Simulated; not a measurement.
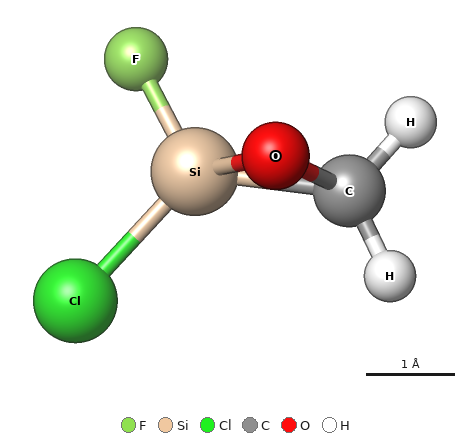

*The structure as given in the input (ball-and-stick view, seen at a tilt).*

Bond lengths as drawn: Cl–Si 2.01 Å, C–H 1.09 Å, C–O 1.52 Å, C–Si 1.78 Å, F–Si 1.58 Å and O–Si 1.62 Å.

**Single-point calculation, with input and output: CH2ClFOSi (charge −1)**

System: CH2ClFOSi, charge −1, multiplicity 2.
Method: UKS rPW86-PBE-rvv10/STO-3G.

The geometry comes from this level: PBE0-D4/def2-TZVP.

## The input
```yaml
crystal:
  periodic: [false, false, false]
  atoms:
    - {symbol: F, position_ang: [0.274584, -1.404953, 1.596854]}
    - {symbol: Si, position_ang: [-0.166341, -0.729679, 0.243130]}
    - {symbol: Cl, position_ang: [-1.675694, -1.825481, -0.508080]}
    - {symbol: C, position_ang: [0.188769, 0.966401, -0.164499]}
    - {symbol: O, position_ang: [0.991202, -0.187086, -0.754467]}
    - {symbol: H, position_ang: [0.803447, 1.598791, 0.471233]}
    - {symbol: H, position_ang: [-0.354769, 1.514107, -0.929769]}
basis:
  gaussian: {orbitals: STO-3G}
total_charge: -1
magnetization: {spin_polarized: true, initial_magnetization: 1}
hamiltonian: {xc: {name: rPW86-PBE}, dispersion: rvv10}
outputs: {forces: true}
output: {forces: true}
```

Launched with:
```bash
dft run in.yaml --threads 2 --pin off --events-out ev --progress --plain --max-ram 4352MiB
```

## The program's output
```
Error: YAML parse error: error: line 16 column 1: unknown field `outputs`, expected one of crystal, accuracy, basis, kpoints, hamiltonian, magnetization, projection, total_charge, correlation, batch, efield, external_charges, scf, relax, neb, saddle, md, ramp, phonons, dielectric, real_time, elastic, magnetic_configurations, gw, evaluate, workflow, output, checkpoint, execution
  --> <input>:16:1
   |
14 | magnetization: {spin_polarized: true, initial_magnetization: 1}
15 | hamiltonian: {xc: {name: rPW86-PBE}, dispersion: rvv10}
16 | outputs: {forces: true}
   | ^ unknown field `outputs`, expected one of crystal, accuracy, basis, kpoints, hamiltonian, magnetization, projection, total_charge, correlation, batch, efield, external_charges, scf, relax, neb, saddle, md, ramp, phonons, dielectric, real_time, elastic, magnetic_configurations, gw, evaluate, workflow, output, checkpoint, execution
17 | output: {forces: true}
   |
```

## What the run reported

- outcome: refused by the program
- hardware: 2 threads of Intel Xeon, 15 GiB of memory available, shared host

The input was spoiled on purpose: key. The program refused the input: “YAML parse error: error: line 16 column 1: unknown field `outputs`, expected one of crystal, accuracy, basis, kpoints, hamiltonian, magnetization, projection, total_charge, correlation, batch, efield, external_charges, scf, relax, neb, saddle, md, ramp, phonons, dielectric, real_time, elastic, magnetic_configurations, …”

Time and hardware: the run behind this (7 atoms in its input) lasted 0.05 s of wall time on 2 threads of Intel Xeon Platinum 8488C. The machine was shared, so the time is rough. The program was a development build.
